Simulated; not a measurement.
# CH8BNO2: the cost of one run

Method: RKS BLYP-D4/def2-SVP.

### 1 The system as given

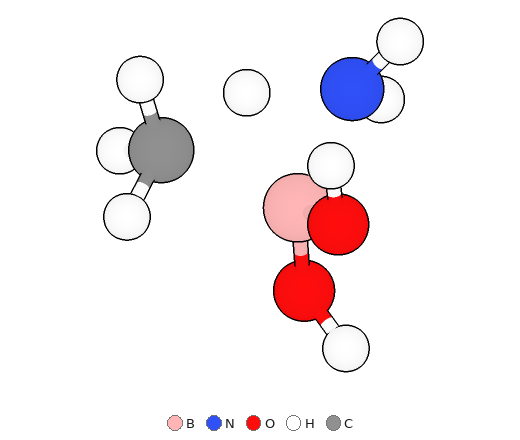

The starting structure, seen from a chosen angle (boron pink, nitrogen blue, oxygen red, hydrogen white, carbon grey).

Structure file:

```xyz
13

B    -0.2090   -0.5849   -0.0330
N     1.5135   -0.0684   -0.2170
O    -0.6281   -1.1655   -1.2166
O    -0.4125   -1.2902    1.1433
H     0.5816    0.8899   -0.1615
C    -0.7740    1.1840    0.0296
H     1.9272   -0.2940   -1.1062
H     2.1571   -0.2365    0.5395
H    -0.9099   -2.0691   -1.0869
H    -0.1246   -0.8481    1.9373
H    -0.4876    1.8557    0.8428
H    -1.8084    0.9102    0.2486
H    -0.8253    1.7168   -0.9200
```

### 2 Pulling towards end A

Springs on the bonds that form and break draw the guess towards this end; the thresholds are loose.

Contents of input.yaml:

```yaml
crystal:
  periodic: [false, false, false]
  atoms:
    - { symbol: B, position_ang: [-0.209, -0.5849, -0.033] }
    - { symbol: "N", position_ang: [1.5135, -0.0684, -0.217] }
    - { symbol: O, position_ang: [-0.6281, -1.1655, -1.2166] }
    - { symbol: O, position_ang: [-0.4125, -1.2902, 1.1433] }
    - { symbol: H, position_ang: [0.5816, 0.8899, -0.1615] }
    - { symbol: C, position_ang: [-0.774, 1.184, 0.0296] }
    - { symbol: H, position_ang: [1.9272, -0.294, -1.1062] }
    - { symbol: H, position_ang: [2.1571, -0.2365, 0.5395] }
    - { symbol: H, position_ang: [-0.9099, -2.0691, -1.0869] }
    - { symbol: H, position_ang: [-0.1246, -0.8481, 1.9373] }
    - { symbol: H, position_ang: [-0.4876, 1.8557, 0.8428] }
    - { symbol: H, position_ang: [-1.8084, 0.9102, 0.2486] }
    - { symbol: H, position_ang: [-0.8253, 1.7168, -0.92] }
basis:
  gaussian: { orbitals: def2-SVP }
hamiltonian:
  xc: blyp
  dispersion: d4
relax:
  f_tol: 0.15
  max_steps: 25
  restrain:
    - { distance: [0, 5], at: 2.9, k: 30.0 }
    - { distance: [4, 1], at: 2.32, k: 30.0 }
    - { distance: [0, 1], at: 1.55, k: 30.0 }
    - { distance: [4, 5], at: 1.07, k: 30.0 }
```

The run is started by

```sh
dft run input.yaml --threads 2 --pin off --max-ram 3072MiB --backend cpu --events-out ev --progress --plain --runs-dir out
```

**Question.** How long does this run take on 2 threads of Arm Neoverse V1, shared host, and how much memory does it need?

About 21 s, with a peak of 0.17 GiB.
